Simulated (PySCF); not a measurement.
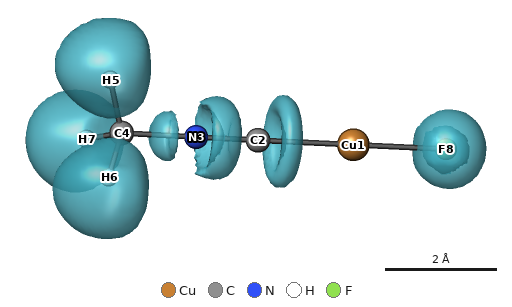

*C$_{2}$H$_{3}$CuFN (Cu(CNMe)F). Isosurface of the ELF at 0.8 (cyan), seen at a tilt. Core shells and regions of very low density are left out.*

Geometry: PBE0-D3(BJ)/def2-SVP.

The calculation used wB97X-D/def2-SVPD, SCF density, gas phase (PySCF 2.14.0).

```xyz
8

Cu    0.0193   -0.0337   -2.7133
C     0.0210   -0.0240   -0.9144
N     0.0183   -0.0127    0.2524
C     0.0162    0.0037    1.6575
H     0.2930    1.0040    2.0209
H     0.7381   -0.7312    2.0422
H    -0.9857   -0.2485    2.0345
F     0.0181   -0.0432   -4.4635
```

What do the ELF domains correspond to?

At this value the surface marks out two regions between bonded C–N atoms (shared pairs), three regions around hydrogen nuclei, one lobe of the valence shell of C pointing towards Cu (polar bonds) and one region wrapped around F (its valence shell).

Values along some short contacts:
C–N (1.17 Å): the ELF peaks at about 0.85 between the atoms: a multiple bond. Cu–F (1.75 Å): the ELF peaks at about 0.85 in the valence shell of F, 0.6 Å from its nucleus, and is about 0.15 at the midpoint.

Run time: the TDDFT wB97X-D/def2-SVPD run behind this (8 atoms in its input) needed 50 s on one thread of AMD EPYC, with a peak memory of 0.66 GiB. The host was shared with other jobs, which can slow a run.
